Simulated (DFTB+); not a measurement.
Energy and gradient calculation, with input and output: CH$_{8}$OSSi$_{2}$

- system: CH$_{8}$OSSi$_{2}$
- method: GFN2-xTB, R-SCC, dispersion built in (DFTB+ 25.1)

The geometry: force field.

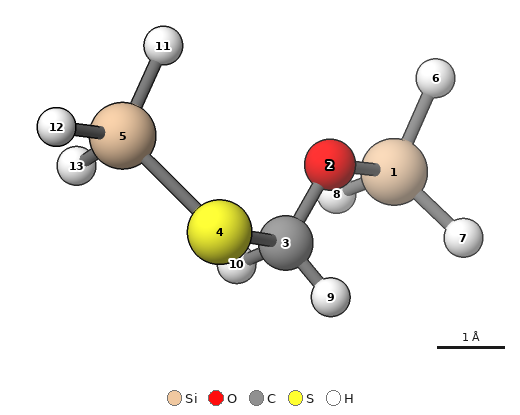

*The structure (ball-and-stick view, seen at a tilt; atoms are numbered from 1 in the order of the input).*

Bond lengths as drawn: C–H 1.06 to 1.15 Å, C–O 1.40 Å, C–S 1.83 Å, H–Si 1.45 to 1.54 Å, O–Si 1.68 Å and S–Si 2.11 Å.

Input (dftb_in.hsd):
```
Geometry = xyzFormat {
  <<< "input.xyz"
}

Hamiltonian = xTB {
  Method = "GFN2-xTB"
  Filling = Gaussian {
    Temperature [Kelvin] = 1000
  }
}

Analysis = {
  PrintForces = Yes
}

Options = {
  WriteResultsTag = Yes
}

InputVersion = 25.1
```

File input.xyz:
```
13

Si    -1.409700    -1.516200     1.239700
O     -0.893300    -0.444100     0.053900
C      0.300600    -0.771300    -0.594300
S      0.788500     0.405700    -1.912800
Si     1.082800     2.208100    -0.863800
H     -2.733600    -0.938200     1.776000
H     -1.629400    -2.814900     0.643300
H     -0.405800    -1.547800     2.299100
H      0.268300    -1.747900    -1.001500
H      1.162800    -0.783000     0.164100
H     -0.185800     2.714900    -0.215300
H      1.641000     3.234100    -1.771700
H      2.034100     1.965700     0.198300
```

Run on 1 thread of AMD EPYC (Zen 3), 32 GiB of memory available, shared host.

Launched with:
```bash
dftb+ > dftb.out
```

What the program printed:
```
|  DFTB+ development version (commit: a23bfb2)

Reading input file 'dftb_in.hsd'
Parser version: 14

--------------------------------------------------------------------------------

Processed input in HSD format written to 'dftb_pin.hsd'

Starting initialization...
--------------------------------------------------------------------------------
OpenMP threads:              1
Chosen random seed:          381985119
Current stacksize:           unlimited
Mode:                        Static calculation
Self consistent charges:     Yes
SCC-tolerance:                 0.100000E-04
Max. scc iterations:                    100
Shell resolved Hubbard:      Yes
Spin polarisation:           No
Nr. of up electrons:            16.000000
Nr. of down electrons:          16.000000
Periodic boundaries:         No
Electronic solver:           Relatively robust
Mixer:                       Broyden mixer
Mixing parameter:                  0.200000
Nr. of chrg. vec. in memory:            100
Max. SCC-cycles:                        100
tblite library version:      0.3.0
-> parametrization:          GFN2-xTB
-> repulsion:                Yes
-> dispersion:               Yes
-> halogen bonding:          No
-> electrostatics:           Yes
   -> isotropic:             Yes
   -> anisotropic:           Yes
   -> third-order:           Yes
Electronic temperature:              0.316682E-02 H      0.861734E-01 eV
Initial charges:             Set automatically (system chrg:   0.000E+00)
Included shells:            Si:  s, p, d
                             O:  s, p
                             C:  s, p
                             S:  s, p, d
                             H:  s
Extra options:
                             Mulliken analysis
                             Force calculation
Force type                   original

--------------------------------------------------------------------------------

***  Geometry step: 0

 iSCC Total electronic   Diff electronic      SCC error
    1   -0.16876237E+02    0.00000000E+00    0.12120294E+01
    2   -0.17082204E+02   -0.16876237E+02    0.81038461E+00
    3   -0.17134309E+02   -0.20596665E+00    0.27805843E+00
    4   -0.17156891E+02   -0.52105333E-01    0.34993573E+00
    5   -0.17155678E+02   -0.22582000E-01    0.17864904E+00
    6   -0.17160015E+02    0.12133142E-02    0.87711799E-01
    7   -0.17161116E+02   -0.43378731E-02    0.28439371E-01
    8   -0.17161560E+02   -0.11004443E-02    0.11083476E-01
    9   -0.17161924E+02   -0.44398449E-03    0.37787625E-02
   10   -0.17161982E+02   -0.36370078E-03    0.21389540E-02
   11   -0.17162096E+02   -0.58273775E-04    0.20341787E-02
   12   -0.17162081E+02   -0.11455742E-03    0.61850254E-03
   13   -0.17162080E+02    0.15443429E-04    0.23324995E-03
   14   -0.17162077E+02    0.11717898E-05    0.12445150E-03
   15   -0.17162076E+02    0.31326534E-05    0.82929910E-04
   16   -0.17162077E+02    0.61412093E-06    0.31675595E-04
   17   -0.17162077E+02   -0.47823056E-06    0.85926673E-05

Total Energy:                      -17.0557861044 H         -464.1116 eV
Extrapolated to 0K:                -17.0557861044 H         -464.1116 eV
Total Mermin free energy:          -17.0557861044 H         -464.1116 eV
Force related energy:              -17.0557861044 H         -464.1116 eV

--------------------------------------------------------------------------------
--------------------------------------------------------------------------------
SCC                                    +       0.02 ( 77.9%)       0.04 ( 87.2%)
--------------------------------------------------------------------------------
Missing                                +       0.01 ( 22.1%)       0.01 ( 12.8%)
Total                                  =       0.03 (100.0%)       0.05 (100.0%)
--------------------------------------------------------------------------------
```

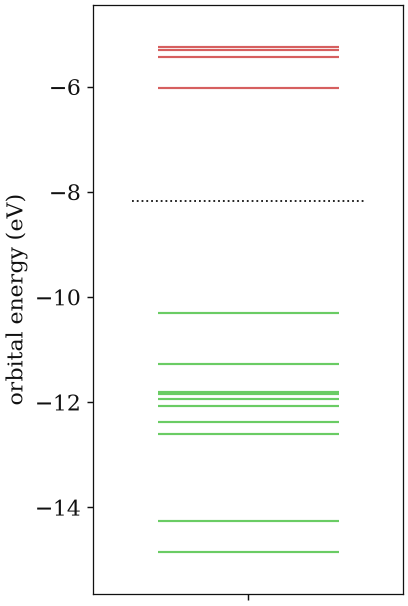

*Orbital energies near the frontier; the dotted line parts filled from empty levels, and levels within 0.02 eV of each other stand side by side.*

Highest filled −10.30 eV, lowest empty −6.03 eV, 4.27 eV apart.

Results in brief:

```json
{"quantity": "outcome", "value": "converged"}
{"quantity": "Mermin free energy", "value": "−17.055786 hartree"}
{"quantity": "basis functions", "value": "43"}
{"quantity": "largest force", "value": "2.235 eV/Å"}
{"quantity": "HOMO", "value": "−10.30 eV"}
{"quantity": "LUMO", "value": "−6.03 eV"}
{"quantity": "dipole moment", "value": "2.42 D"}
{"quantity": "peak memory", "value": "0.071 GiB"}
```

Settings chosen away from the usual ones: electronic_temperature.

Cost: the DFTB+ run behind this (13 atoms in its input) needed 0.1 s of wall time on one thread of AMD EPYC 7R43 (Zen 3). The machine was shared with other jobs, which can slow a run.
